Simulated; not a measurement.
**Run report: CH6FNSi, geometry relaxation (part 2 of 2)**

Continued. System: CH6FNSi, SMILES CN[SiH2]F. Method: HF/STO-3G, RHF. The geometry comes from this level: PBE0-D4/def2-TZVP.

Geometry of the input (Å):
```
C  -0.8498  0.8572  -0.7091
N  -0.5092  -0.0784  0.3430
Si 1.0258  -0.7404  0.6109
F  1.4449  -1.9043  -0.4134
H  -1.3105  0.3736  -1.5777
H  -1.5320  1.6303  -0.3442
H  0.0558  1.3606  -1.0553
H  -1.3073  -0.5184  0.7725
H  1.0285  -1.3562  1.9568
H  2.0367  0.3247  0.4196
```

Trajectory as extended XYZ (Å, eV, eV/Å), 11 frames, from step=1 to step=11:
```
10
Properties=species:S:1:pos:R:3:forces:R:3 step=1 energy=-13015.38453
C    -0.8498    0.8572   -0.7091   -0.0585   0.3403  -0.3631
N    -0.5092   -0.0784    0.3430    0.2741  -0.2068   0.3247
Si    1.0258   -0.7404    0.6109    1.6637   0.4317   1.3344
F     1.4449   -1.9043   -0.4134   -0.1861  -0.2506  -0.3266
H    -1.3105    0.3736   -1.5777   -0.0398   0.1123  -0.0035
H    -1.5320    1.6303   -0.3442   -0.0306  -0.0610  -0.1156
H     0.0558    1.3606   -1.0553   -0.1159  -0.0291  -0.0009
H    -1.3073   -0.5184    0.7725   -0.4862  -0.1027   0.0387
H     1.0285   -1.3562    1.9568    0.0343   0.8010  -1.3002
H     2.0367    0.3247    0.4196   -1.0550  -1.0352   0.4121
10
Properties=species:S:1:pos:R:3:forces:R:3 step=2 energy=-13015.50877
C    -0.8472    0.8588   -0.7088   -0.0538   0.0697  -0.1383
N    -0.4968   -0.0704    0.3616   -0.1889   0.0549   0.0794
Si    1.0434   -0.7453    0.6126    0.3596   0.0110   0.2065
F     1.4066   -1.9155   -0.4337   -0.0985  -0.0499  -0.1219
H    -1.2947    0.3710   -1.5811    0.0192  -0.0339   0.0033
H    -1.5546    1.6175   -0.3650    0.0179  -0.0414   0.0322
H     0.0464    1.3805   -1.0522   -0.0060  -0.0021   0.0182
H    -1.3083   -0.5238    0.7699   -0.0670   0.0072  -0.0872
H     1.0656   -1.3000    1.9199   -0.0212  -0.0698   0.0724
H     2.0225    0.2759    0.4798    0.0387   0.0543  -0.0647
10
Properties=species:S:1:pos:R:3:forces:R:3 step=3 energy=-13015.51924
C    -0.8436    0.8583   -0.7077   -0.0142  -0.0018  -0.0754
N    -0.4940   -0.0541    0.3802   -0.1586   0.0966   0.1043
Si    1.0490   -0.7405    0.6215    0.0975  -0.0569  -0.0142
F     1.3719   -1.9061   -0.4462   -0.0399  -0.0194  -0.0400
H    -1.2677    0.3509   -1.5811    0.0248   0.0047   0.0116
H    -1.5706    1.6044   -0.3782    0.0090  -0.0289  -0.0029
H     0.0455    1.3937   -1.0407   -0.0074   0.0065   0.0044
H    -1.3111   -0.5227    0.7622    0.0053  -0.0171  -0.0552
H     1.0725   -1.3098    1.9227    0.0239  -0.0339   0.0732
H     2.0311    0.2746    0.4704    0.0596   0.0502  -0.0059
10
Properties=species:S:1:pos:R:3:forces:R:3 step=4 energy=-13015.53099
C    -0.8354    0.8574   -0.7022   -0.0219  -0.0341  -0.0789
N    -0.4929   -0.0050    0.4354   -0.2512   0.1195   0.0941
Si    1.0515   -0.7328    0.6313   -0.0896  -0.1989  -0.2572
F     1.2804   -1.8893   -0.4811    0.0267   0.1374   0.1837
H    -1.1845    0.2997   -1.5829    0.0744   0.1125   0.1406
H    -1.6221    1.5684   -0.4274    0.1165  -0.1259  -0.0535
H     0.0403    1.4348   -1.0031   -0.0634  -0.0095   0.0023
H    -1.3166   -0.5201    0.7505    0.2045   0.0033  -0.0112
H     1.1069   -1.3256    1.9248    0.0143   0.0110  -0.0321
H     2.0553    0.2612    0.4580   -0.0104  -0.0152   0.0121
10
Properties=species:S:1:pos:R:3:forces:R:3 step=5 energy=-13015.53833
C    -0.8282    0.8566   -0.6976   -0.0758   0.0007  -0.0750
N    -0.4941    0.0239    0.4661   -0.1369   0.0842   0.0430
Si    1.0458   -0.7307    0.6282   -0.0579  -0.2037  -0.2321
F     1.2395   -1.8855   -0.4931    0.0154   0.1507   0.1784
H    -1.1262    0.2759   -1.5812    0.0597   0.0937   0.1138
H    -1.6503    1.5386   -0.4582    0.1111  -0.1035  -0.0454
H     0.0336    1.4647   -0.9775   -0.0553  -0.0264   0.0183
H    -1.3116   -0.5146    0.7578    0.1219   0.0094  -0.0009
H     1.1161   -1.3318    1.9163    0.0176   0.0086  -0.0129
H     2.0582    0.2517    0.4422    0.0002  -0.0136   0.0129
10
Properties=species:S:1:pos:R:3:forces:R:3 step=6 energy=-13015.54312
C    -0.8234    0.8550   -0.6949    0.2772  -0.1368  -0.0593
N    -0.4857    0.0771    0.5068   -0.0760   0.0152   0.0899
Si    1.0384   -0.7291    0.6224   -0.0489  -0.1605  -0.1656
F     1.1734   -1.8677   -0.5212    0.0110   0.0961   0.0956
H    -1.0146    0.2324   -1.5745   -0.0473   0.0286  -0.0472
H    -1.7049    1.4649   -0.5195   -0.1609   0.0919   0.0361
H     0.0003    1.5254   -0.9420   -0.0272   0.0058   0.0127
H    -1.2970   -0.4717    0.7981    0.0306   0.0033   0.0078
H     1.1202   -1.3605    1.8944    0.0011   0.0286   0.0248
H     2.0761    0.2229    0.4337    0.0405   0.0278   0.0052
10
Properties=species:S:1:pos:R:3:forces:R:3 step=7 energy=-13015.54474
C    -0.8209    0.8603   -0.6944   -0.0297  -0.0034   0.0301
N    -0.4859    0.0692    0.4997   -0.0284  -0.0158   0.0065
Si    1.0376   -0.7377    0.6165    0.0064   0.0038   0.0167
F     1.1734   -1.8982   -0.4996   -0.0044   0.0106   0.0058
H    -0.9993    0.2549   -1.5894   -0.0087   0.0036  -0.0070
H    -1.7186    1.4536   -0.5123    0.0471  -0.0138  -0.0254
H    -0.0073    1.5494   -0.9203   -0.0015   0.0103   0.0020
H    -1.2975   -0.4798    0.7890    0.0173   0.0095  -0.0071
H     1.1255   -1.3351    1.9051    0.0015  -0.0053  -0.0095
H     2.0759    0.2121    0.4088    0.0005   0.0006  -0.0121
10
Properties=species:S:1:pos:R:3:forces:R:3 step=8 energy=-13015.54491
C    -0.8201    0.8581   -0.6933   -0.0037   0.0208  -0.0023
N    -0.4894    0.0661    0.5013   -0.0037   0.0048  -0.0105
Si    1.0367   -0.7357    0.6186    0.0085  -0.0036  -0.0140
F     1.1744   -1.8941   -0.4993   -0.0034  -0.0029   0.0020
H    -1.0060    0.2553   -1.5888    0.0115  -0.0060   0.0128
H    -1.7105    1.4612   -0.5134   -0.0059  -0.0047   0.0080
H    -0.0017    1.5415   -0.9201    0.0040  -0.0112  -0.0029
H    -1.3002   -0.4854    0.7866   -0.0065  -0.0021  -0.0012
H     1.1287   -1.3358    1.9054    0.0024   0.0045   0.0000
H     2.0712    0.2174    0.4060   -0.0032   0.0005   0.0082
10
Properties=species:S:1:pos:R:3:forces:R:3 step=9 energy=-13015.54496
C    -0.8198    0.8588   -0.6926    0.0002  -0.0029  -0.0097
N    -0.4903    0.0661    0.5017    0.0067   0.0010   0.0067
Si    1.0362   -0.7355    0.6177    0.0028  -0.0006   0.0014
F     1.1726   -1.8947   -0.4996   -0.0008   0.0004   0.0021
H    -1.0038    0.2545   -1.5873   -0.0006   0.0026  -0.0003
H    -1.7108    1.4611   -0.5134   -0.0022   0.0017   0.0015
H    -0.0004    1.5409   -0.9192   -0.0007   0.0009   0.0012
H    -1.3013   -0.4863    0.7851   -0.0016  -0.0014  -0.0011
H     1.1302   -1.3341    1.9050   -0.0004  -0.0015  -0.0007
H     2.0704    0.2180    0.4056   -0.0032  -0.0002  -0.0011
10
Properties=species:S:1:pos:R:3:forces:R:3 step=10 energy=-13015.54496
C    -0.8197    0.8592   -0.6925    0.0011   0.0007  -0.0006
N    -0.4903    0.0659    0.5016   -0.0050  -0.0007   0.0026
Si    1.0362   -0.7358    0.6179    0.0016   0.0005  -0.0025
F     1.1715   -1.8967   -0.4978    0.0003  -0.0008  -0.0002
H    -1.0021    0.2557   -1.5881   -0.0005   0.0004   0.0000
H    -1.7116    1.4603   -0.5133    0.0006  -0.0010  -0.0002
H    -0.0010    1.5426   -0.9174    0.0004   0.0013  -0.0008
H    -1.3013   -0.4872    0.7837    0.0023   0.0002   0.0001
H     1.1313   -1.3330    1.9057   -0.0003   0.0002   0.0012
H     2.0698    0.2177    0.4033   -0.0004  -0.0007   0.0004
10
Properties=species:S:1:pos:R:3:forces:R:3 step=11 energy=-13015.54496
C    -0.8196    0.8593   -0.6924   -0.0003  -0.0001   0.0002
N    -0.4904    0.0659    0.5017    0.0000   0.0007  -0.0002
Si    1.0362   -0.7359    0.6178   -0.0005  -0.0007   0.0008
F     1.1711   -1.8972   -0.4974    0.0002  -0.0005  -0.0003
H    -1.0014    0.2561   -1.5882    0.0001   0.0002   0.0000
H    -1.7119    1.4599   -0.5134    0.0000   0.0000  -0.0001
H    -0.0012    1.5433   -0.9169    0.0000   0.0000   0.0001
H    -1.3013   -0.4875    0.7834    0.0001  -0.0002   0.0000
H     1.1315   -1.3325    1.9059    0.0001   0.0002  -0.0002
H     2.0698    0.2175    0.4026    0.0003   0.0004  -0.0002
```

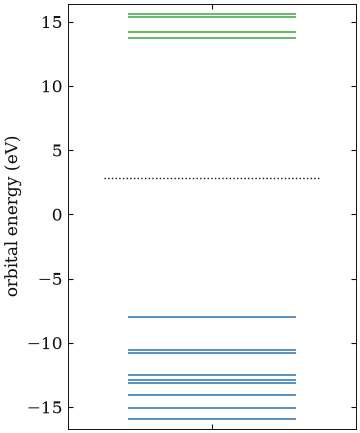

**Figure 1.** Orbital energies near the frontier; the dotted line parts filled from empty levels, and levels within 0.02 eV of each other stand side by side. Highest filled −8.02 eV, lowest empty 13.70 eV, 21.72 eV apart.

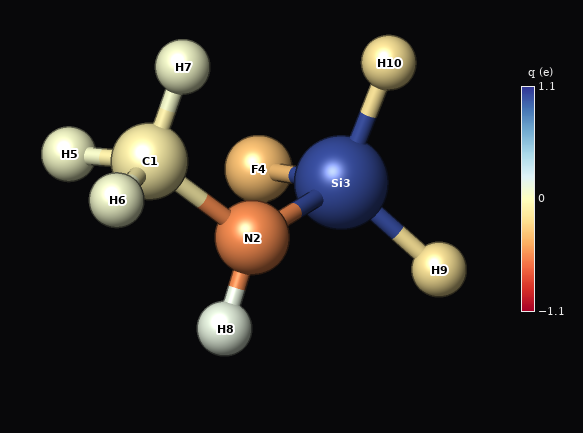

**Figure 2.** Mulliken charges, as the colour of each atom (ball-and-stick view, seen at a tilt; atoms are numbered from 1 in the order of the input; Mulliken charges depend strongly on the basis). By element: C −0.09, N −0.54, Si +1.01, F −0.34 and H −0.17 to +0.14 e.

Key numbers:

| quantity | value |
| --- | --- |
| outcome | converged |
| total energy | −478.312455 hartree |
| basis functions | 30 |
| largest force | 0.001 eV/Å |
| SCF solution under orbital rotations | stable |
| HOMO | −8.02 eV |
| LUMO | 13.70 eV |
| dipole moment | 0.31 D |
| hardware | 1 thread of Arm Neoverse V2, 112 GiB of memory available, shared host |
| wall time | 11 s |
| peak memory | 0.12 GiB |
